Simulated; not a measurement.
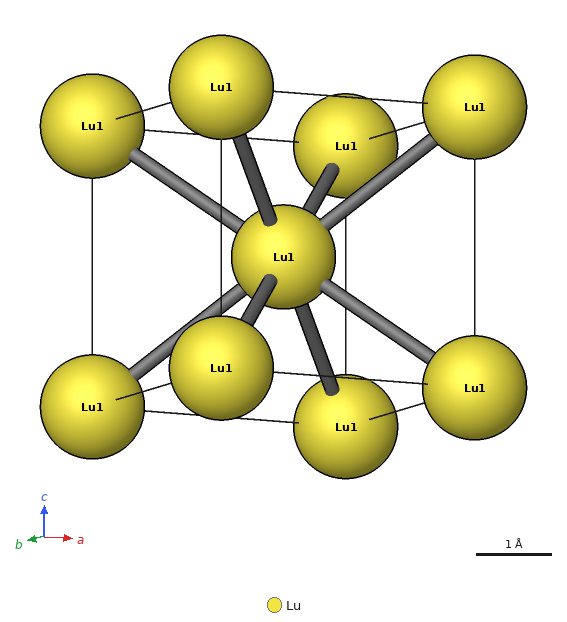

*The starting structure (ball-and-stick view of the cell 2 times as large as that of the calculation, set on its symmetry axes, seen at an oblique angle; atoms are numbered from 1 in the order of the input). An atom can appear more than once, as a periodic image.*

Near neighbours in the periodic cell (some may lie outside the picture): Lu has 8 Lu at 3.29 Å.

# Run report: Lu, geometry relaxation

Lu (Im-3m, 1 atom in the cell), computed with DFT, PBEsol, PAW with the program's default frozen-core files, scalar-relativistic, no spin polarisation.

The structure was built on a prototype by a generator; it need not be a known phase. It belongs to a series of runs on one base structure; here: bulk cell relaxed. Figures and captions count atoms from 1; the log counts them from 0 in places.

Output
```
Engine: dft, aarch64-unknown-linux-gnu
Pseudopotentials: kind: paw
Pseudopotential: Lu, paw, valence charge 25, recommended cutoff 420 eV (normal), Lu.paw
Functional definition: PBEsol
  exchange = pbesol_x
  correlation = pbesol_c
Crystal: 1 atoms, lattice volume = 27.537 Å³
Basis set: ecut = 420 eV, 555 PW (Γ), exchange–correlation on 48×48×48 points (8 copies of the dense FFT grid, shifted against one another)
Bands: 17, of which v1, the nominal top of the filled ones, is band 13 counted from 1 (12 counted from 0)
Symmetry: 48 space group operations
Space group: Im-3m (ITA 229), of the structure as read, at distance tolerance 3.0e-5 Å
k-points: 145 of 4096
Non-local potential: Lu, projectors of the file, l = 0: 3, l = 1: 2, l = 2: 2, l = 3: 3
PAW form: soft (Blöchl's): semilocal exchange-correlation on the pseudo side does not see the compensation charge
PAW frozen core: Lu, regenerated for the run's functional, and the local potential with it (the file was generated under x = pbe(κ = 0.804, μ = 0.2195149727645171), c = pbe(β = 0.06672455060314922))
PAW one-centre angular grid: Lu, 590 points (default); XC on 64 Gauss nodes
Initial density: superposition of atomic densities (neutral atoms: chi_scale 0, normalization atom), corrected by the library's trained network
Initial wavefunctions: pseudopotential atomic-orbital guess
Functional: x = pbesol(κ = 0.804, μ = 0.12345679012345678), c = pbesol(β = 0.046)
SCF iter   1: F=—  HF=-14611.356554 eV  |F-HF|=—  |Δ(HF+E_count)|=         —  Δρ=1.35e-3  dr2=2.76e-4  ethr=1.77e-3  ⟨swp⟩=5.2  Hψ=13893  notcnv=0
preconditioner: auto → Kerker (q_TF=auto, 2.685 Å⁻¹)  [metal: Δε(μ)=0.005 eV  Ē_g=13.896 eV  σ=0.080 eV  W_gap=0.01  n_scr=12 (ndim 8)  ℏωp=33.9 eV  f_vac=0.000  D(μ)=2.17/eV (n_scr^D=18)]
SCF iter   2: F=—  HF=-14611.353706 eV  |F-HF|=—  |Δ(HF+E_count)|=   2.85e-3  Δρ=1.35e-3  dr2=4.10e-4  ethr=1.10e-6  ⟨swp⟩=4.7  Hψ=9234  notcnv=0
SCF iter   3: F=—  HF=-14611.353082 eV  |F-HF|=—  |Δ(HF+E_count)|=   6.24e-4  Δρ=6.02e-4  dr2=6.78e-5  ethr=1.10e-6  ⟨swp⟩=3.2  Hψ=5107  notcnv=0
SCF iter   4: F=—  HF=-14611.353038 eV  |F-HF|=—  |Δ(HF+E_count)|=   4.37e-5  Δρ=2.10e-4  dr2=4.62e-6  ethr=2.71e-7  ⟨swp⟩=3.4  Hψ=5810  notcnv=0
SCF iter   5: F=—  HF=-14611.353041 eV  |F-HF|=—  |Δ(HF+E_count)|=   2.82e-6  Δρ=2.16e-5  dr2=8.17e-8  ethr=1.85e-8  ⟨swp⟩=2.2  Hψ=4447  notcnv=0
SCF iter   6: F=—  HF=-14611.353040 eV  |F-HF|=—  |Δ(HF+E_count)|=   7.25e-7  Δρ=1.10e-5  dr2=1.30e-8  ethr=3.27e-10  ⟨swp⟩=6.9  Hψ=13410  notcnv=0
SCF iter   7: F=-14611.353040 eV  HF=-14611.353040 eV  |F-HF|=1.84e-9  |Δ(HF+E_count)|=   3.61e-8  Δρ=1.84e-6  dr2=8.18e-10  ethr=5.20e-11  ⟨swp⟩=5.9  Hψ=11036  notcnv=0
SCF 1 converged in 7 iterations: F = -14611.353040 eV  dr2 = 8.18e-10
  greatest PAW one-centre occupation: 0.998 electrons in one spin orbital (limit 2), on the Lu atom at site 0 (counted from 0), in its partial waves of l = 0
relax step   1: F+E_penalty+E_count = -14611.35304005 eV  Δ(F+E_penalty+E_count) = +0.000e0 eV  max|allowed force component| = 0.000e0 eV/Å  Δτ_max = 0.0000 Å  P = +0.647 GPa  Ω = 27.537 Å³  (7 SCF iters, dr2 threshold 1.00e-7 eV, accepted)
Crystal: 1 atoms, lattice volume = 27.926 Å³
Initial density: handed on by an earlier stage of this run
Initial wavefunctions: those handed on with the density
iter 1 solved again at ethr=1.07e-6 eV; its pass at ethr=3.10e-3 eV (dr2=2.68e-4 eV) is discarded
SCF iter   1: F=—  HF=-14611.353724 eV  |F-HF|=—  |Δ(HF+E_count)|=         —  Δρ=5.80e-4  dr2=4.63e-5  ethr=1.07e-6  ⟨swp⟩=4.9  Hψ=19101  notcnv=0
preconditioner: auto → Kerker (q_TF=auto, 2.678 Å⁻¹)  [metal: Δε(μ)=0.012 eV  Ē_g=13.910 eV  σ=0.080 eV  W_gap=0.04  n_scr=12 (ndim 8)  ℏωp=33.7 eV  f_vac=0.000  D(μ)=2.19/eV (n_scr^D=18)]
SCF iter   2: F=—  HF=-14611.353715 eV  |F-HF|=—  |Δ(HF+E_count)|=   9.16e-6  Δρ=1.12e-4  dr2=3.07e-6  ethr=1.85e-7  ⟨swp⟩=3.0  Hψ=5279  notcnv=0
SCF iter   3: F=—  HF=-14611.353704 eV  |F-HF|=—  |Δ(HF+E_count)|=   1.14e-5  Δρ=1.70e-4  dr2=3.78e-6  ethr=1.23e-8  ⟨swp⟩=3.1  Hψ=5871  notcnv=0
SCF iter   4: F=—  HF=-14611.353703 eV  |F-HF|=—  |Δ(HF+E_count)|=   6.88e-7  Δρ=3.50e-5  dr2=1.93e-7  ethr=1.23e-8  ⟨swp⟩=2.1  Hψ=4111  notcnv=0
SCF iter   5: F=—  HF=-14611.353703 eV  |F-HF|=—  |Δ(HF+E_count)|=   1.73e-7  Δρ=1.95e-5  dr2=1.02e-7  ethr=4.00e-10  ⟨swp⟩=7.5  Hψ=14030  notcnv=0
SCF iter   6: F=-14611.353703 eV  HF=-14611.353703 eV  |F-HF|=5.16e-8  |Δ(HF+E_count)|=   6.76e-8  Δρ=4.53e-6  dr2=7.06e-9  ethr=4.00e-10  ⟨swp⟩=6.0  Hψ=11450  notcnv=0
SCF 2 converged in 6 iterations: F = -14611.353703 eV  dr2 = 7.06e-9
relax step   2: F+E_penalty+E_count = -14611.35370291 eV  Δ(F+E_penalty+E_count) = -6.629e-4 eV  max|allowed force component| = 0.000e0 eV/Å  Δτ_max = 0.0000 Å  P = -0.006 GPa  Ω = 27.926 Å³  energy of the carried Pulay correction = -1.085e-4 eV  (6 SCF iters, dr2 threshold 1.00e-7 eV, accepted)
Initial wavefunctions: pseudopotential atomic-orbital guess (no wavefunctions were taken with the density)
iter 1 solved again at ethr=4.53e-8 eV; its pass at ethr=3.10e-3 eV (dr2=1.13e-5 eV) is discarded
SCF iter   1: F=—  HF=-14611.353819 eV  |F-HF|=—  |Δ(HF+E_count)|=         —  Δρ=9.68e-5  dr2=6.57e-8  ethr=4.53e-8  ⟨swp⟩=6.7  Hψ=26491  notcnv=0
preconditioner: auto → Kerker (q_TF=auto, 2.678 Å⁻¹)  [metal: Δε(μ)=0.012 eV  Ē_g=13.898 eV  σ=0.080 eV  W_gap=0.04  n_scr=12 (ndim 8)  ℏωp=33.7 eV  f_vac=0.000  D(μ)=2.19/eV (n_scr^D=18)]
SCF iter   2: F=—  HF=-14611.353817 eV  |F-HF|=—  |Δ(HF+E_count)|=   1.59e-6  Δρ=5.25e-5  dr2=7.65e-8  ethr=2.63e-10  ⟨swp⟩=3.3  Hψ=6298  notcnv=0
SCF iter   3: F=—  HF=-14611.353817 eV  |F-HF|=—  |Δ(HF+E_count)|=   2.44e-7  Δρ=3.71e-5  dr2=1.46e-8  ethr=2.63e-10  ⟨swp⟩=3.4  Hψ=5650  notcnv=0
SCF iter   4: F=—  HF=-14611.353817 eV  |F-HF|=—  |Δ(HF+E_count)|=   2.58e-7  Δρ=3.30e-6  dr2=3.60e-10  ethr=5.84e-11  ⟨swp⟩=2.0  Hψ=3631  notcnv=0
SCF iter   5: F=—  HF=-14611.353817 eV  |F-HF|=—  |Δ(HF+E_count)|=   1.42e-9  Δρ=7.07e-7  dr2=2.91e-11  ethr=1.44e-12  ⟨swp⟩=3.0  Hψ=4949  notcnv=0
SCF iter   6: F=—  HF=-14611.353817 eV  |F-HF|=—  |Δ(HF+E_count)|=  5.64e-11  Δρ=1.66e-7  dr2=3.42e-12  ethr=1.00e-12  ⟨swp⟩=8.1  Hψ=15288  notcnv=0
SCF iter   7: F=-14611.353817 eV  HF=-14611.353817 eV  |F-HF|=1.82e-12  |Δ(HF+E_count)|=    0.00e0  Δρ=3.14e-8  dr2=3.12e-13  ethr=1.00e-12  ⟨swp⟩=7.1  Hψ=13483  notcnv=0
SCF 3 converged in 7 iterations: F = -14611.353817 eV  dr2 = 3.12e-13
relax step   3: F+E_penalty+E_count = -14611.35381661 eV  Δ(F+E_penalty+E_count) = -1.137e-4 eV  max|allowed force component| = 0.000e0 eV/Å  Δτ_max = 0.0000 Å  P = -0.002 GPa  Ω = 27.926 Å³  stress off target by 2.17e-3 GPa  SCF on the basis re-selected at this cell (its energy is not comparable with the rows above)  (7 SCF iters)
```

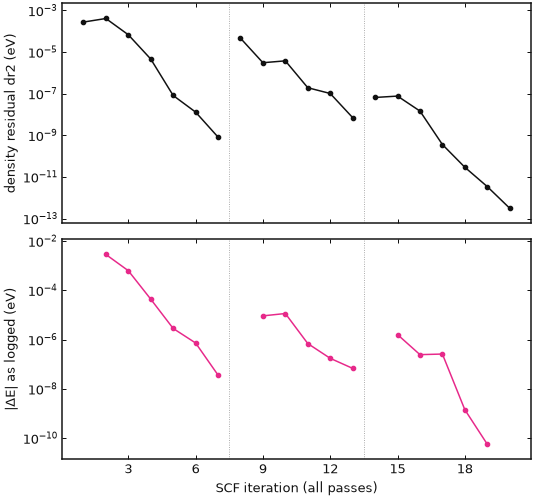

*Convergence of the self-consistent field: density residual dr2 and size of the energy change against the SCF iteration. The dotted lines part the SCF passes of the relaxation: geometry steps, rejected trials and re-solves on a re-selected basis.*

The passes take 7, 6 and 7 iterations.

```
basis re-selected at this cell: Δ(F+E_penalty+E_count) = -1.137e-4 eV, ΔP = +0.003 GPa vs the last step (what re-selecting the basis moved, of the pressure what is left beyond the Pulay correction that the steps carried, after the strain that the cell walked since its last selection, with what the two solves' SCF thresholds leave and, on support functions, any second-order correction that the steps lacked; it is no measure of the basis error at this ecutwfc). This SCF's stress stands 2.17e-3 GPa from its target on what of the cell is left free (relax.cell.stress_tol is 5.00e-2 GPa) and its largest allowed force component is 0.00e0 eV/Å (relax.f_tol is 5.00e-3 eV/Å): within both
SCF converged after 7 iterations
Free energy (F): -14611.353817 eV
Harris-Foulkes:  -14611.353817 eV  (|F-HF|=1.82e-12)
Internal energy: -14611.308395 eV  (E = F + TS)
E sigma→0 (E₀):  -14611.331106 eV
Entropy (-TS):   -0.045422 eV (-45.422 meV/atom)
Fermi energy:    14.390460 eV
--- Per-component energies (eV) ---
  E_band       = 10.577499
  E_kinetic    = 419.058972
  E_local      = -6633.590905  (includes V_loc(G=0)·N_el)
  E_nonlocal   = 582.534596
  E_hartree    = 2775.626556
  E_xc         = -216.161147
  E_vxc        = -257.069402  (∫ρ·V_xc dr)
  E_paw        = -7255.805570  (= ΣΔE_a)
  E_vpaw       = 348.391057  (= ΣTr[D̂ρ^β])
  E_aug_tail   = 0.000031  (compensation charges beyond the density's cutoff)
  E_ewald      = -4284.163095
  E_core_change = 1.192168  (= ΣΔE_core)
  E_smearing   = -0.045422  (= −TS)
  E_closure    = -0.000000  (closes the sum)
  Σ components = -14611.353817   (vs F -14611.353817, Δ=0.00e0)
--- Forces (eV/Å), atoms counted from 1 ---
  atom   1  Lu     0.00000000     0.00000000    -0.00000000
  max |Σ_I F_I| component: 1.48e-30 eV/Å
--- Stress (GPa, compression-positive) ---
       -0.002169       0.000000      -0.000000
       -0.000000      -0.002169      -0.000000
       -0.000000       0.000000      -0.002169
  P = ⅓ Tr σ = -0.0022 GPa (-0.022 kbar)
--- Relaxed structure (2 steps of the walk, 2 accepted, 1 SCFs on fresh bases) ---
  F+E_penalty+E_count = -14611.35381661 eV   max|allowed force component| = 0.000e0 eV/Å   (the final SCF, on the basis selected at the relaxed cell)
  cell:  # Å, volume = 27.9259 Å³
    - [-1.9112422865167311, 1.9112422865167311, 1.9112422865167311]
    - [1.9112422865167311, -1.9112422865167311, 1.9112422865167311]
    - [1.9112422865167311, 1.9112422865167311, -1.9112422865167311]
  atoms:
    - { symbol: Lu, position: [0.0, 0.0, 0.0] }
```

Trajectory as extended XYZ (Å, eV, eV/Å), 3 frames, from step=1 to step=3
```
1
Lattice="-1.9023 1.9023 1.9023 1.9023 -1.9023 1.9023 1.9023 1.9023 -1.9023" Properties=species:S:1:pos:R:3:forces:R:3 step=1 energy=-14611.35304 pressure_GPa=0.65
Lu    0.0000    0.0000    0.0000    0.0000   0.0000   0.0000
1
Lattice="-1.9112 1.9112 1.9112 1.9112 -1.9112 1.9112 1.9112 1.9112 -1.9112" Properties=species:S:1:pos:R:3:forces:R:3 step=2 energy=-14611.35370 pressure_GPa=-0.01
Lu    0.0000    0.0000    0.0000    0.0000   0.0000   0.0000
1
Lattice="-1.9112 1.9112 1.9112 1.9112 -1.9112 1.9112 1.9112 1.9112 -1.9112" Properties=species:S:1:pos:R:3:forces:R:3 step=3 energy=-14611.35382 pressure_GPa=-0.00
Lu    0.0000    0.0000    0.0000    0.0000   0.0000   0.0000
```

The run was set up as follows.

Input
```yaml
crystal:
  lattice:
    - [-1.9023286315, 1.9023286315, 1.9023286315]
    - [1.9023286315, -1.9023286315, 1.9023286315]
    - [1.9023286315, 1.9023286315, -1.9023286315]
  atoms:
    - { symbol: Lu, position: [0.0, 0.0, 0.0] }
kpoints:
  mp_grid: { grid: [16, 16, 16] }
scf:
  occupations: { method: fermi_dirac, width: 0.08 }
hamiltonian:
  xc: pbesol
  pseudopotentials: { kind: paw }
output:
  forces: true
  stress: true
relax:
  f_tol: 0.005
  max_steps: 40
  cell: {}
```

Launched with:
```bash
dft run input.yaml --threads 3 --pin off --max-ram 8192MiB --backend cpu --events-out ev --progress --plain --runs-dir out
```

Key numbers

```csv
quantity,value
outcome,converged
space group (tolerance 0.01 Å),Im-3m (229)
electrons treated,25
free energy,−14611.3538 eV
Fermi energy,14.390 eV
pressure,0.00 GPa
final volume,27.93 Å³
largest force (length of the vector) at the end,under 0.001 eV/Å
final cell,"a = 3.310 Å, b = 3.310 Å, c = 3.310 Å, α = 109.47°, β = 109.47°, γ = 109.47°"
hardware,"3 threads of Arm Neoverse N1, 16 GiB of memory available, shared host"
wall time,7.5 s (CPU time 21 s)
peak memory,0.4 GiB
```
